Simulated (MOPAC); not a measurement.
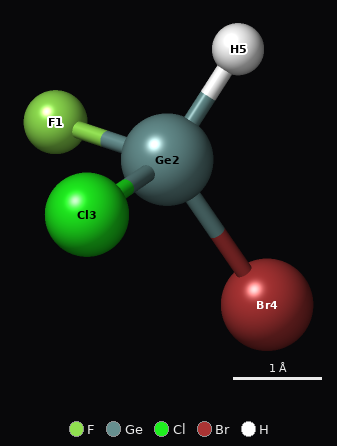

*The input geometry (ball-and-stick view, seen at a tilt; atoms are numbered from 1 in the order of the input). Sticks mark near contacts.*

Bond lengths as drawn: Br–Ge 2.27 Å, Cl–Ge 2.08 Å, F–Ge 1.75 Å and Ge–H 1.51 Å.

## GeHBrClF: excited-state calculation

- system: GeHBrClF
- method: PM6-DH2, closed shell, dispersion DH2, COSMO solvent benzene (MOPAC 23.2.5)

The geometry comes from this level: GFN2-xTB.

**Input file (brclfgeh.mop)**
```
PECI MECI C.I.=(8,6) EPS=2.27 1SCF PM6-DH2 THREADS=1 AUX(PRECISION=6)
PM6-DH2 excited

F     -0.755800    -0.250430     1.514770
Ge     0.111870     0.089830     0.027960
Cl     1.443230    -1.486710    -0.266010
Br    -1.482050     0.188880    -1.584360
H      0.682750     1.458430     0.307630
```

Run as:
```bash
mopac brclfgeh.mop
```

**What the program printed**
```
MOPAC v23.2.5
PM6-DH2 CALCULATION RESULTS

 *  PM6-DH2    - CORRECT DISPERSION AND HYDROGEN BOND TERMS USING PM6-DH2
 *  C.I.=(N,M) - 6 DOUBLY FILLED LEVELS USED IN A C.I. INVOLVING 8 M.O.'S
 *  EPS=2.27   - USE COSMO IMPLICIT SOLVATION MODEL
 *  1SCF       - DO 1 SCF AND THEN STOP
 *  PECI       - SINGLE AND PAIRED ELECTRON EXCITATIONS ONLY
 *  THREADS=1  - MULTI-THREADING NOT USED
 *  AUX        - OUTPUT AUXILIARY INFORMATION
 *  MECI       - M.E.C.I. WORKING TO BE PRINTED
PECI MECI C.I.=(8,6) EPS=2.27 1SCF PM6-DH2 THREADS=1 AUX(PRECISION=6)
 PM6-DH2 excited

   ATOM   CHEMICAL          X               Y               Z
  NUMBER   SYMBOL      (ANGSTROMS)     (ANGSTROMS)     (ANGSTROMS)

     1       F         -0.75580000  *  -0.25043000  *   1.51477000  *
     2      Ge          0.11187000  *   0.08983000  *   0.02796000  *
     3      Cl          1.44323000  *  -1.48671000  *  -0.26601000  *
     4      Br         -1.48205000  *   0.18888000  *  -1.58436000  *
     5       H          0.68275000  *   1.45843000  *   0.30763000  *

          CARTESIAN COORDINATES

    NO.       ATOM           X           Y           Z

     1         F         -0.7558     -0.2504      1.5148
     2        Ge          0.1119      0.0898      0.0280
     3        Cl          1.4432     -1.4867     -0.2660
     4        Br         -1.4821      0.1889     -1.5844
     5         H          0.6828      1.4584      0.3076

           Empirical Formula: H F Ge Cl Br  =     5 atoms

      MOLECULAR POINT GROUP   :   C1

      RHF CALCULATION, NO. OF DOUBLY OCCUPIED LEVELS = 13

          *********************************************
          *                                           *
          *                 WARNING                   *
          *                                           *
          *********************************************

          Dispersion parameters missing for Germanium

          *********************************************
          *                                           *
          *              END OF WARNING               *
          *                                           *
          *********************************************

 -------------------------------------------------------------------------------
 PECI MECI C.I.=(8,6) EPS=2.27 1SCF PM6-DH2 THREADS=1 AUX(PRECISION=6)
 PM6-DH2 excited

     1SCF WAS SPECIFIED, SO BFGS WAS NOT USED
     SCF FIELD WAS ACHIEVED

                              PM6-DH2 CALCULATION

          FINAL HEAT OF FORMATION =       -113.17689 KCAL/MOL =    -473.53211 KJ/MOL
          VAN DER WAALS AREA      =        126.14 SQUARE ANGSTROMS

          DIELECTRIC ENERGY       =         -0.14713 EV
          COSMO AREA              =        126.14 SQUARE ANGSTROMS
          COSMO VOLUME            =        117.19 CUBIC ANGSTROMS

          IONIZATION POTENTIAL    =         11.104996 EV          STATE:   1 SINGLET A
          HOMO LUMO ENERGIES (EV) =        -11.105 -1.398
          NO. OF FILLED LEVELS    =         13
          MOLECULAR WEIGHT        =        207.9533         POINT GROUP:  C1

          MOLECULAR DIMENSIONS (Angstroms)

            Atom       Atom       Distance
           Br     4   Cl     3     3.61979
           Br     4    F     1     2.57731
            H     5    F     1     2.18781

          SCF CALCULATIONS        =          2

          WALL-CLOCK TIME         =      0.016 SECONDS
          COMPUTATION TIME        =      0.014 SECONDS

   ATOM   CHEMICAL          X               Y               Z
  NUMBER   SYMBOL      (ANGSTROMS)     (ANGSTROMS)     (ANGSTROMS)

     1       F         -0.75580000  *  -0.25043000  *   1.51477000  *
     2      Ge          0.11187000  *   0.08983000  *   0.02796000  *
     3      Cl          1.44323000  *  -1.48671000  *  -0.26601000  *
     4      Br         -1.48205000  *   0.18888000  *  -1.58436000  *
     5       H          0.68275000  *   1.45843000  *   0.30763000  *

                             CARTESIAN COORDINATES

   1    F       -0.755800000    -0.250430000     1.514770000
   2   Ge        0.111870000     0.089830000     0.027960000
   3   Cl        1.443230000    -1.486710000    -0.266010000
   4   Br       -1.482050000     0.188880000    -1.584360000
   5    H        0.682750000     1.458430000     0.307630000

           Empirical Formula: H F Ge Cl Br  =     5 atoms

      MOLECULAR POINT GROUP   :   C1

                  EIGENVALUES
 -38.99384 -27.90741 -27.14736 -20.08718 -15.80062 -15.57299 -14.54584 -13.73338
 -13.21418 -12.01133 -11.55158 -11.33169 -11.10500  -1.39841  -1.02155  -0.07596
   1.94198  88.93970  89.10316  89.14326  89.96611  89.96665 113.63114 113.68197
 113.71280 114.16558 114.16729

              NET ATOMIC CHARGES AND DIPOLE CONTRIBUTIONS

  ATOM NO.   TYPE          CHARGE      No. of ELECS.   s-Pop       p-Pop       d-Pop
    1          F          -0.478196        7.4782     1.96484     5.51335
    2         Ge           0.941261        3.0587     1.16052     1.89822
    3         Cl          -0.270120        7.2701     1.99644     5.27019     0.00349
    4         Br          -0.256143        7.2561     1.97879     5.27292     0.00444
    5          H           0.063199        0.9368     0.93680
 DIPOLE           X         Y         Z       TOTAL
 POINT-CHG.     2.400     3.121    -0.965     4.053
 HYBRID        -0.425    -0.741    -0.147     0.867
 SUM            1.975     2.380    -1.112     3.286

          ATOMIC ORBITAL ELECTRON POPULATIONS

     Atom    s        px        py        pz      x^2-y^2     xz        z^2       yz        xy
    1  F   1.96484   1.87523   1.97069   1.66743
    2 Ge   1.16052   0.61003   0.75494   0.53324
    3 Cl   1.99644   1.70226   1.63071   1.93722   0.00050   0.00029   0.00059   0.00031   0.00179
    4 Br   1.97879   1.66552   1.96761   1.63979   0.00071   0.00228   0.00065   0.00036   0.00044
    5  H   0.93680

          MULTI-ELECTRON CONFIGURATION INTERACTION CALCULATION

          COMPONENT OF SPIN  =  0.0

           NO OF CONFIGURATIONS CONSIDERED = 37

 CONFIGURATIONS CONSIDERED IN C.I.
 M.O. NUMBER :         8   9  10  11  12  13  14  15
          ENERGY

              1        1   1   1   1   1   1   0   0
         -0.0000       1   1   1   1   1   1   0   0

              2        1   1   1   1   1   1   0   0
          4.1899       1   1   1   1   1   0   1   0

              3        1   1   1   1   1   1   0   0
          5.4115       1   1   1   1   1   0   0   1

              4        1   1   1   1   1   1   0   0
          4.3665       1   1   1   1   0   1   1   0

              5        1   1   1   1   1   1   0   0
          5.7378       1   1   1   1   0   1   0   1

              6        1   1   1   1   1   1   0   0
          5.0257       1   1   1   0   1   1   1   0

              7        1   1   1   1   1   1   0   0
          5.2226       1   1   1   0   1   1   0   1

              8        1   1   1   1   1   1   0   0
          5.6009       1   1   0   1   1   1   1   0

              9        1   1   1   1   1   1   0   0
          5.0917       1   1   0   1   1   1   0   1

             10        1   1   1   1   1   1   0   0
          6.7267       1   0   1   1   1   1   1   0

             11        1   1   1   1   1   1   0   0
          6.7991       1   0   1   1   1   1   0   1

             12        1   1   1   1   1   1   0   0
          7.1550       0   1   1   1   1   1   1   0

             13        1   1   1   1   1   1   0   0
          7.2881       0   1   1   1   1   1   0   1

             14        1   1   1   1   1   0   1   0
          4.1899       1   1   1   1   1   1   0   0

             15        1   1   1   1   1   0   1   0
         10.4702       1   1   1   1   1   0   1   0

             16        1   1   1   1   1   0   0   1
          5.4115       1   1   1   1   1   1   0   0

             17        1   1   1   1   1   0   0   1
         14.6146       1   1   1   1   1   0   0   1

             18        1   1   1   1   0   1   1   0
          4.3665       1   1   1   1   1   1   0   0

             19        1   1   1   1   0   1   1   0
         11.6560       1   1   1   1   0   1   1   0

             20        1   1   1   1   0   1   0   1
          5.7378       1   1   1   1   1   1   0   0

             21        1   1   1   1   0   1   0   1
         16.6417       1   1   1   1   0   1   0   1

             22        1   1   1   0   1   1   1   0
          5.0257       1   1   1   1   1   1   0   0

             23        1   1   1   0   1   1   1   0
         11.5178       1   1   1   0   1   1   1   0

             24        1   1   1   0   1   1   0   1
          5.2226       1   1   1   1   1   1   0   0

             25        1   1   1   0   1   1   0   1
         12.0104       1   1   1   0   1   1   0   1

             26        1   1   0   1   1   1   1   0
          5.6009       1   1   1   1   1   1   0   0

             27        1   1   0   1   1   1   1   0
         15.3715       1   1   0   1   1   1   1   0

             28        1   1   0   1   1   1   0   1
          5.0917       1   1   1   1   1   1   0   0

             29        1   1   0   1   1   1   0   1
         12.3782       1   1   0   1   1   1   0   1

             30        1   0   1   1   1   1   1   0
          6.7267       1   1   1   1   1   1   0   0

             31        1   0   1   1   1   1   1   0
         14.4334       1   0   1   1   1   1   1   0

             32        1   0   1   1   1   1   0   1
          6.7991       1   1   1   1   1   1   0   0

             33        1   0   1   1   1   1   0   1
         14.4232       1   0   1   1   1   1   0   1

             34        0   1   1   1   1   1   1   0
          7.1550       1   1   1   1   1   1   0   0

             35        0   1   1   1   1   1   1   0
         15.6729       0   1   1   1   1   1   1   0

             36        0   1   1   1   1   1   0   1
          7.2881       1   1   1   1   1   1   0   0

             37        0   1   1   1   1   1   0   1
         15.1644       0   1   1   1   1   1   0   1

  STATE       ENERGY (EV)        Q.N.  SPIN   SYMMETRY              POLARIZATION
         ABSOLUTE     RELATIVE                                X           Y           Z

    1+   -0.047836    0.000000     1+  SINGLET     A
    2     3.569955    3.617792     1   TRIPLET     A
    3     3.741138    3.788974     2   TRIPLET     A
    4     3.976424    4.024260     3   TRIPLET     A
    5     4.059677    4.107513     2   SINGLET     A         0.0008      0.0037      0.0042
    6     4.195435    4.243271     3   SINGLET     A         0.0075      0.0023      0.0001
    7     4.229020    4.276856     4   TRIPLET     A
    8     4.440934    4.488770     4   SINGLET     A         0.0015      0.0027      0.0076
    9     4.694720    4.742556     5   TRIPLET     A         0.0005      0.0005      0.0051
   11     5.242388    5.290224     6   TRIPLET     A
   12     5.479710    5.527546     6   SINGLET     A         0.0283      0.0135      0.1029
   13     5.726926    5.774762     7   SINGLET     A         0.1654      0.0481      0.0417
   14     5.903641    5.951477     7   TRIPLET     A
   15     5.949971    5.997807     8   TRIPLET     A         0.0098      0.0012      0.0027
   17     6.148246    6.196082     9   SINGLET     A         0.2459      0.0805      0.0608
   18     6.555815    6.603651     9   TRIPLET     A
   19     6.824525    6.872361    10   TRIPLET     A
   20     6.854480    6.902316    10   SINGLET     A         0.1799      0.0242      0.1022
   21     6.938823    6.986659    11   TRIPLET     A
   22     7.175642    7.223478    11   SINGLET     A         0.0248      0.0182      0.1682
   23     7.276962    7.324798    12   TRIPLET     A
   24     7.435108    7.482944    12   SINGLET     A         0.7934      0.2996      0.1055
   25     7.629698    7.677534    13   SINGLET     A         0.0026      0.1727      0.3980
   26     9.784868    9.832704    14   SINGLET     A         0.0012      0.0013      0.0005
   27    10.588515   10.636351    15   SINGLET     A         0.0005      0.0005      0.0005
   28    11.161440   11.209276    16   SINGLET     A         0.0017      0.0006      0.0002
   29    11.912512   11.960348    17   SINGLET     A         0.0002      0.0004      0.0028
   30    11.663620   11.711456    18   SINGLET     A         0.0009      0.0014      0.0004
   31    13.638083   13.685919    19   SINGLET     A         0.0010      0.0003      0.0007
   32    14.424580   14.472416    20   SINGLET     A         0.0029      0.0015      0.0001
   33    14.621499   14.669335    21   SINGLET     A         0.0002      0.0001      0.0000
   34    15.394644   15.442480    22   SINGLET     A         0.0001      0.0001      0.0011
   35    15.533916   15.581752    23   SINGLET     A         0.0000      0.0000      0.0001
   36    16.240652   16.288488    24   SINGLET     A         0.0001      0.0000      0.0001
   37    16.437763   16.485599    25   SINGLET     A         0.0005      0.0000      0.0009
           The "+" symbol indicates the root used.

 *                    *
 * JOB ENDED NORMALLY *
 *                    *

 TOTAL JOB TIME:             0.03 SECONDS

 == MOPAC DONE ==
```

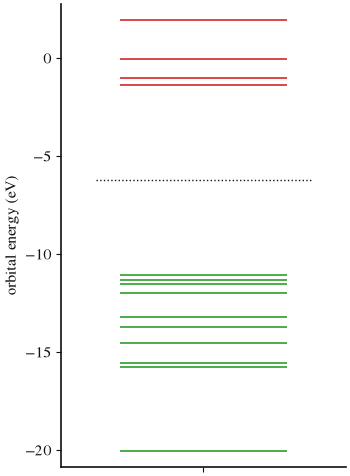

*Orbital energies near the frontier; the dotted line parts filled from empty levels, and levels within 0.02 eV of each other stand side by side.*

Highest filled −11.10 eV, lowest empty −1.40 eV, 9.70 eV apart.

**Key numbers**

```json
{"quantity": "outcome", "value": "converged"}
{"quantity": "heat of formation", "value": "−113.18 kcal/mol"}
{"quantity": "basis functions", "value": "27"}
{"quantity": "HOMO", "value": "−11.11 eV"}
{"quantity": "LUMO", "value": "−1.40 eV"}
{"quantity": "dipole moment", "value": "3.29 D"}
{"quantity": "hardware", "value": "1 thread of Intel Xeon (Granite Rapids), 64 GiB of memory available, shared host"}
{"quantity": "peak memory", "value": "0.11 GiB"}
```

MOPAC's energies along a path are heats of formation.
